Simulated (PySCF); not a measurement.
## C$_{6}$H$_{8}$OSSi: NMR shielding calculation

- system: C$_{6}$H$_{8}$OSSi
- method: GIAO wB97X-D/pcSseg-1 NMR shielding, non-relativistic, gas phase (PySCF 2.14.0)

The geometry comes from this level: PBE0-D3(BJ)/def2-SVP. It belongs to a series of runs on one base structure; here: H on C replaced by SH. Figures and captions count atoms from 1; the log counts them from 0 in places.

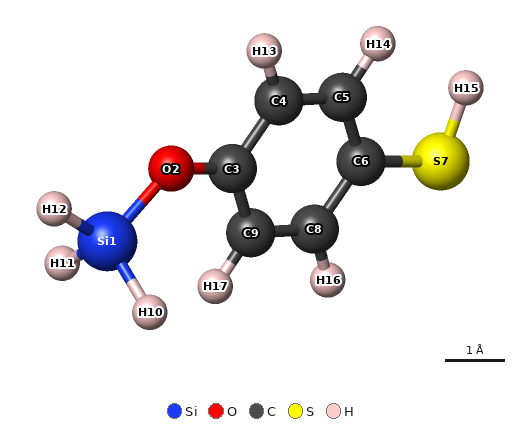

**Figure 1.** The input geometry (ball-and-stick view, seen at a tilt; atoms are numbered from 1 in the order of the input).

**Input file**
```
{"job": {"kind": "nmr", "xc": "wB97X-D", "basis": "pcSseg-1", "pop": false}, "charge": 0, "multiplicity": 1}
Si     3.272019     0.357952     0.070571
O      1.874002     0.503236     0.986569
C      0.605843     0.172007     0.650684
C     -0.405638     0.423534     1.581594
C     -1.726435     0.103294     1.292541
C     -2.069845    -0.476913     0.065019
S     -3.726183    -0.913813    -0.375131
C     -1.055283    -0.726728    -0.864812
C      0.268233    -0.406132    -0.576640
H      3.158968     1.153874    -1.188236
H      3.528402    -1.071449    -0.278119
H      4.356612     0.889852     0.934421
H     -0.134639     0.875658     2.537267
H     -2.499175     0.310020     2.037110
H     -4.303378    -0.511504     0.775115
H     -1.298068    -1.178874    -1.829564
H      1.041353    -0.613074    -1.321804
```

The first line tells a small driver script what to run in PySCF; the rest is the geometry in Å.

Launched with:
```bash
OMP_NUM_THREADS=1 python <driver script> task.json out
```

**The program's output**
```
coarse grid: 15816 points
cycle   1  E = -996.0357081099  dE =  1.673e+00  |g| = 6.601e-01  |ddm| = 4.114e+00
cycle   2  E = -996.0327086691  dE =  2.999e-03  |g| = 7.474e-01  |ddm| = 1.190e+00
cycle   3  E = -996.1263626348  dE = -9.365e-02  |g| = 8.473e-02  |ddm| = 6.183e-01
cycle   4  E = -996.1277818022  dE = -1.419e-03  |g| = 3.450e-02  |ddm| = 1.225e-01
cycle   5  E = -996.1280686950  dE = -2.869e-04  |g| = 9.194e-03  |ddm| = 4.668e-02
cycle   6  E = -996.1280901920  dE = -2.150e-05  |g| = 2.753e-03  |ddm| = 1.336e-02
cycle   7  E = -996.1280921977  dE = -2.006e-06  |g| = 8.711e-04  |ddm| = 4.266e-03
final grid: 145104 points
cycle   8  E = -996.1994493305  dE = -1.395e-04  |g| = 4.332e-03  |ddm| = 5.182e-02
cycle   9  E = -996.1994523922  dE = -3.062e-06  |g| = 2.381e-03  |ddm| = 8.507e-03
cycle  10  E = -996.1994534535  dE = -1.061e-06  |g| = 5.569e-04  |ddm| = 2.773e-03
cycle  11  E = -996.1994535468  dE = -9.340e-08  |g| = 1.711e-04  |ddm| = 1.045e-03
cycle  12  E = -996.1994535547  dE = -7.883e-09  |g| = 5.774e-05  |ddm| = 3.071e-04
cycle  13  E = -996.1994535557  dE = -1.001e-09  |g| = 2.089e-05  |ddm| = 1.057e-04
cycle  14  E = -996.1994535559  dE = -1.994e-10  |g| = 6.492e-06  |ddm| = 4.658e-05
```

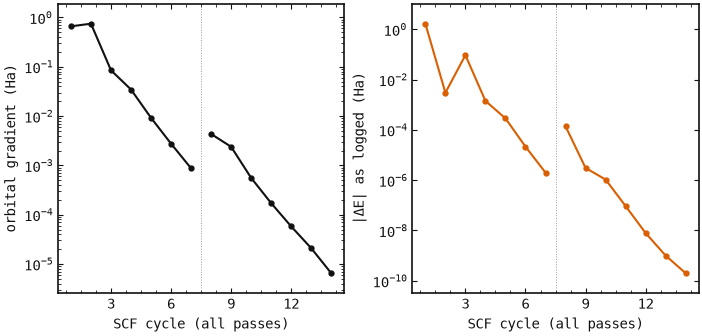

**Figure 2.** Convergence of the self-consistent field: orbital gradient and size of the energy change against the SCF cycle. The dotted line marks the change from a coarse to the final integration grid. The first 7 cycles use a coarse grid, the final grid takes over at cycle 8, and the field converges after 14 cycles in all.

```
converged SCF energy = -996.1994535559

GIAO shielding tensors (ppm)
atom      isotropic    diamagn.    paramagn.     s11        s22        s33       span
  0 Si     388.396     878.000    -489.604    346.864    357.564    460.759    113.894
  1 O      248.108     397.432    -149.324    178.752    258.644    306.928    128.176
  2 C       23.903     254.434    -230.531    -67.529     21.976    117.262    184.791
  3 C       57.833     254.351    -196.518    -33.305     47.845    158.960    192.266
  4 C       49.912     253.764    -203.852    -51.658     52.353    149.041    200.699
  5 C       50.432     263.910    -213.477    -47.613     42.672    156.239    203.853
  6 S      507.175    1053.376    -546.201    316.733    396.710    808.081    491.348
  7 C       51.869     252.665    -200.797    -53.500     44.369    164.737    218.237
  8 C       64.527     260.762    -196.234    -25.889     54.491    164.981    190.870
  9 H       26.425      28.985      -2.560     23.449     24.801     31.024      7.575
 10 H       26.405      28.644      -2.239     23.384     24.810     31.023      7.639
 11 H       26.525      27.479      -0.954     22.881     25.081     31.612      8.731
 12 H       24.395      31.130      -6.734     20.535     24.553     28.098      7.563
 13 H       24.390      32.402      -8.012     20.052     24.194     28.924      8.872
 14 H       27.994      28.873      -0.879     20.887     27.276     35.820     14.933
 15 H       24.264      31.432      -7.168     19.926     23.718     29.148      9.222
 16 H       24.737      34.344      -9.607     20.571     24.693     28.947      8.375
```

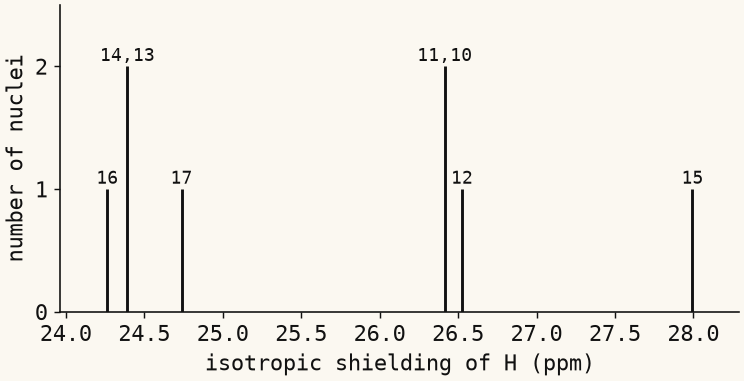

**Figure 3.** Isotropic shieldings of the hydrogen nuclei in this fixed geometry, labelled by atom number; shielding grows to the right, so chemical shift grows to the left. The least shielded is H16 (24.3 ppm), the most shielded H15 (28.0 ppm).

**Key numbers**

| quantity | value |
| --- | --- |
| outcome | converged |
| total energy | −996.199454 hartree |
| HOMO | −7.80 eV |
| LUMO | 1.21 eV |
| dipole moment | 1.00 D |
| isotropic shielding, Si | 388.4 ppm |
| isotropic shielding, O | 248.1 ppm |
| isotropic shielding, C | 23.9 to 64.5 ppm |
| isotropic shielding, S | 507.2 ppm |
| isotropic shielding, H | 24.3 to 28.0 ppm |
| hardware | 1 CPU thread, shared host |
| wall time | 80 s |
| peak memory | 1 GiB |

Hardware: one thread of Intel Xeon at 2.7 GHz. The machine was shared with other jobs.
